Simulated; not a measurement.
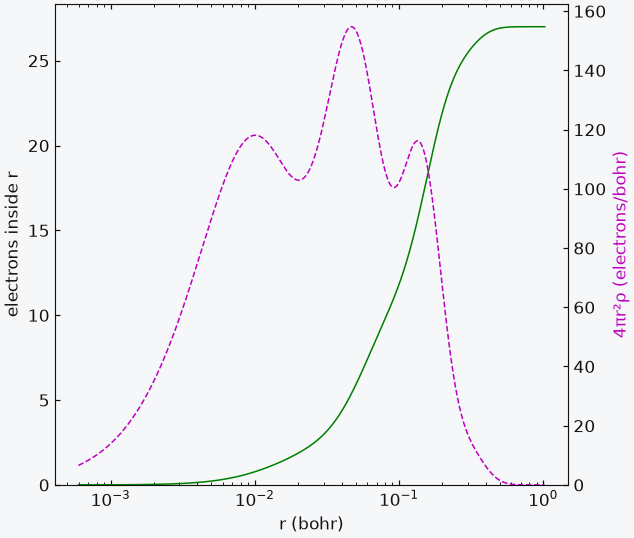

Po⁵⁷⁺ (Z = 84, 27 electrons) in the configuration [Ar] 3d7 4s2 (high spin). Theory: scalar-relativistic Kohn-Sham, LDA (Slater exchange, Perdew-Wang correlation), spin-polarised, spherical densities, finite nucleus (computed with the in-house radial solver).

The plot shows the number of electrons inside radius r (solid) and the radial density 4πr²ρ (dashed).

Read the plot.

Answer. The count levels off at 27 electrons. Half of them lie within 0.116 bohr, 90 % within 0.250 bohr and 99 % within 0.432 bohr. The radial density has minima at 0.0202 and 0.0923 bohr, where the count stands at 1.9 and 11.0; these part the shells that the density resolves.

The run behind this needed 0.14 s of wall time on one thread of Arm Neoverse V2. The host was shared, so the time is rough.
